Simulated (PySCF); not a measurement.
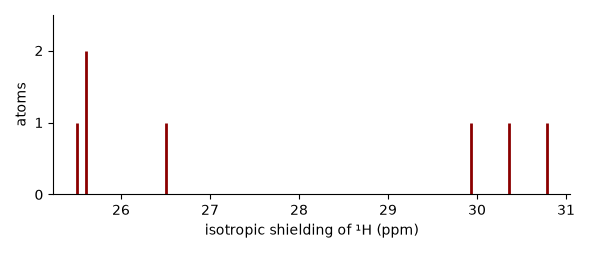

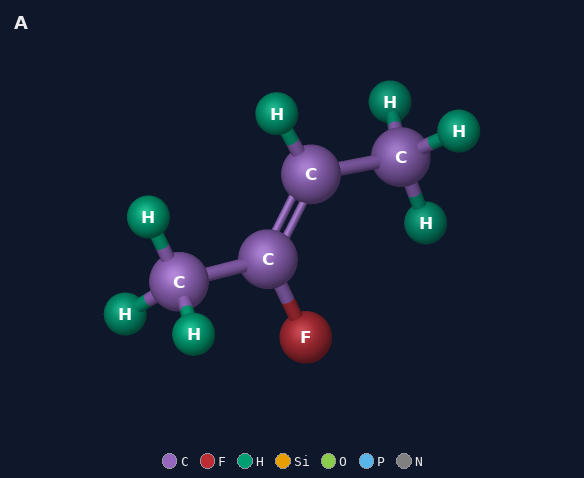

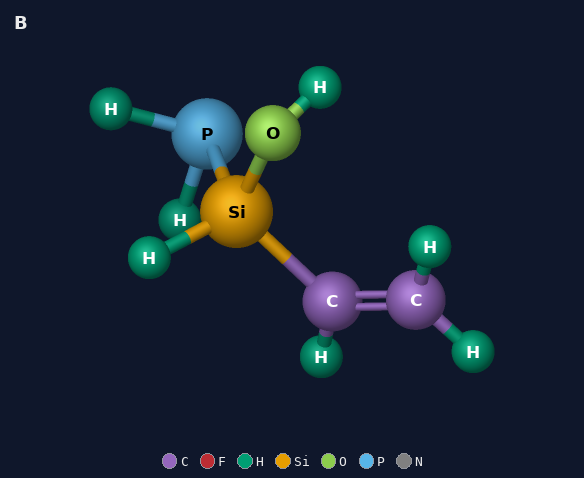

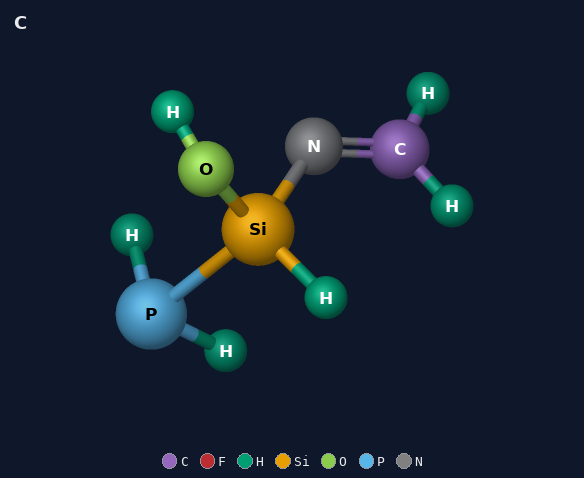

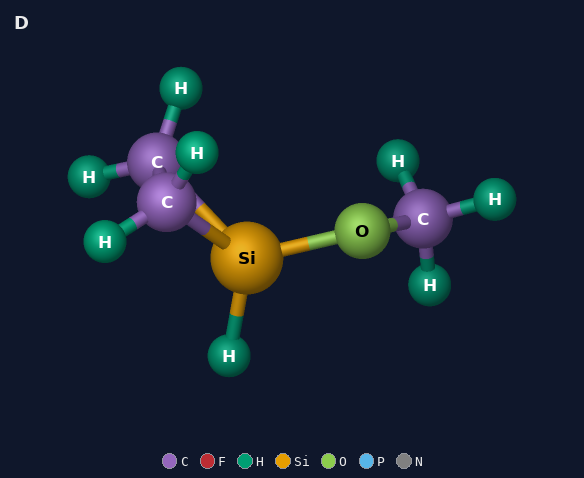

The sticks are computed shieldings of one of the molecules, for one fixed geometry (PBE0-D3(BJ)/def2-SVP) without averaging over rotations. Low shielding means a high chemical shift. Method: GIAO WP04/pcSseg-2 NMR shielding, non-relativistic, gas phase (PySCF 2.14.0).

**Which molecule gives this pattern?**

B, `C=C[Si@@H](O)P`. Its 7 H atoms give lines at 25.50, 25.61 (2 atoms), 26.50, 29.93, 30.35, 30.78 ppm.

Timing: 4 timed runs behind this (WP04/pcSseg-2 NMR shielding; inputs of 11 to 13 atoms) needed 26 to 40 s of wall time each, on one thread of Arm Neoverse V1 or Arm Neoverse V2. The hosts were shared with other jobs, which can slow a run.
